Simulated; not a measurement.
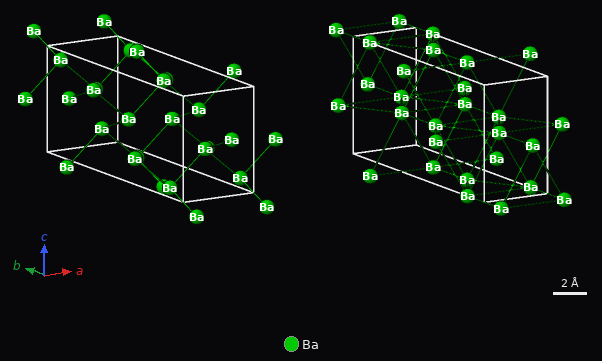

Two geometries of crystalline Ba (built on the black phosphorus_64 type) (coarse preliminary run), drawn at one scale. One is the start of a relaxation, the other its converged end. A ball-and-stick model of the conventional cell (2 times the calculation's cell), seen from a free direction. Lengths and directions refer to the drawn axes.

Level of theory: DFT r2SCAN, scalar-relativistic, plane waves, PAW. Settings: plane-wave cutoff 500 eV; k-point mesh 4 × 4 × 4; occupations gaussian; smearing width 0.1 eV; no spin polarisation; cell and atoms relaxed; force threshold 0.04 eV/Å; at most 70 steps.

### Which one is relaxed?

The right one is the relaxed one. Case: black phosphorus type (Cmce, No. 64). Over 6 accepted moves (7 points after the start) the energy falls by 687 meV per atom. Largest force component: 1.2 eV/Å at the start, 0.024 eV/Å at the end. Pressure: −0.19 GPa at the start and −0.02 GPa at the end. At 1 point the geometry stayed and the basis and grid were re-selected for the new cell (energy shift of less than 0.05 meV per atom at most each time). The largest moves relative to the cell, 0.81 Å, are those of Ba atoms. Cell: a 5.060 → 4.544 Å (−10.2 %), b 16.051 → 15.488 Å (−3.5 %), c 6.696 → 7.397 Å (+10.5 %). Volume −4.3 %. Some distances before and after: Ba–Ba 5.627 → 4.408 Å, Ba–Ba 3.315 → 4.342 Å, Ba–Ba 5.209 → 4.339 Å, Ba–Ba 3.369 → 3.967 Å. New bonds form: Ba–Ba (5.21 → 4.34 Å), Ba–Ba (5.63 → 4.41 Å). Bond angles that change, for instance: Ba–Ba–Ba 99.5° → 63.1°, Ba–Ba–Ba 103.4° → 90.0°. The space group (tolerance 0.01 Å) goes from Cmce (No. 64) to Fmmm (No. 69).

Time and hardware: the r2SCAN cell relaxation behind this (4 atoms in its input) took 1.9 min on one thread (processor not recorded). The program was a development build.
